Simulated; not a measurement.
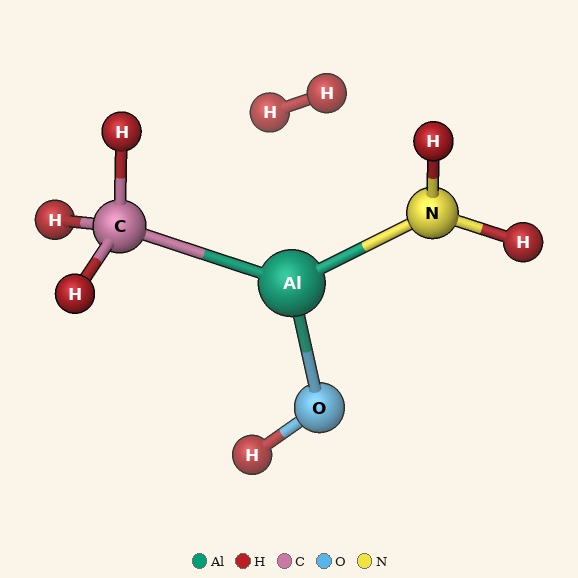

Depth is shown by fading: the farther an atom, the more it takes the colour of the background. The geometry was computed by an optimisation with PBE0-D4/def2-TZVP.

List the symmetry elements and name the point group.

Answer. It has no symmetry element but the identity, so the point group is C1. The group has 1 operation. The geometry is chiral, and symmetry allows a dipole moment.

The PBE0-D4/def2-TZVP run behind this (12 atoms in its input) took 21 s on 4 threads of AMD EPYC 9R45. The host was shared, and the program was a development build.
